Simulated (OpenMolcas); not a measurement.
# How methods differ on BN (SMILES B#N)

BN: 2 atoms, total charge 0, spin state triplet. SMILES: `B#N`. Geometry: relaxed at PBE0-D4/def2-TZVP.

```tsv
atom	x (Å)	y (Å)	z (Å)
B	0.0000	0.0000	-0.0235
N	0.0000	0.0000	1.2919
```

Each level gives the energy change with the B1–N2 bond stretched from 1.315 to 2.537 Å (eV). The values are calculated.

```json
{"level": "UHF/STO-3G", "kind": "Hartree–Fock", "program": "OpenMolcas", "value (eV)": "2.05", "less FCI/STO-3G": "-1.62", "CPU time (all runs)": "3.8 s"}
{"level": "USVWN5/STO-3G", "kind": "LDA", "program": "OpenMolcas", "value (eV)": "5.35", "less FCI/STO-3G": "+1.68", "CPU time (all runs)": "7.8 s"}
{"level": "UPBE/STO-3G", "kind": "GGA", "program": "OpenMolcas", "value (eV)": "4.86", "less FCI/STO-3G": "+1.19", "CPU time (all runs)": "8.6 s"}
{"level": "UB3LYP/STO-3G", "kind": "global hybrid", "program": "OpenMolcas", "value (eV)": "4.45", "less FCI/STO-3G": "+0.78", "CPU time (all runs)": "9 s"}
{"level": "CASSCF(4,4)/STO-3G", "kind": "multireference", "program": "OpenMolcas", "value (eV)": "2.81", "less FCI/STO-3G": "-0.86", "CPU time (all runs)": "3.3 s"}
{"level": "MRCI(4,4)/STO-3G", "kind": "multireference", "program": "OpenMolcas", "value (eV)": "3.63", "less FCI/STO-3G": "-0.04", "CPU time (all runs)": "3.6 s"}
{"level": "SC-NEVPT2(4,4)/STO-3G", "kind": "multireference", "program": "OpenMolcas", "value (eV)": "3.64", "less FCI/STO-3G": "-0.03", "CPU time (all runs)": "3.2 s"}
{"level": "ROCCSD(T)/STO-3G", "kind": "coupled cluster or CI", "program": "OpenMolcas", "value (eV)": "3.63", "less FCI/STO-3G": "-0.04", "CPU time (all runs)": "5.3 s"}
{"level": "FCI/STO-3G", "kind": "exact in the basis", "program": "OpenMolcas", "value (eV)": "3.67", "less FCI/STO-3G": "0.00", "CPU time (all runs)": "3.8 s"}
```

FCI/STO-3G is exact within its basis and frozen core, so for wave-function methods in that basis the difference is their error; functionals converge differently with the basis, so for them it is only a difference. The first shape isn't each level's own minimum. The values span 2.05 to 5.35 eV. Spin contamination of the reference (⟨S²⟩ at least 0.1 too high) touches UHF/STO-3G, USVWN5/STO-3G, UPBE/STO-3G, UB3LYP/STO-3G. All rows use very small basis sets, so even the best lies far from the true value. Times are those of the runs behind each value, whatever else they computed, on shared processors: orders of magnitude only.

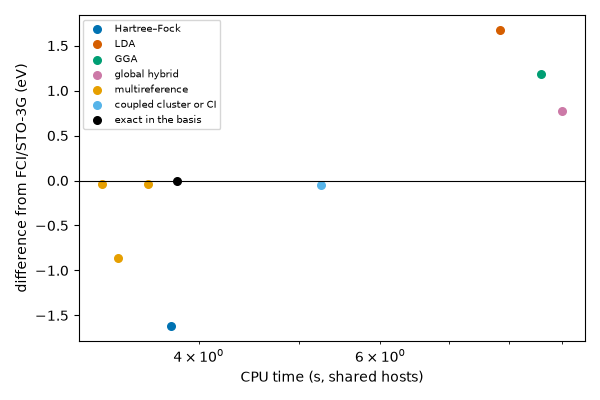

Difference from FCI/STO-3G against processor time, one point a level.
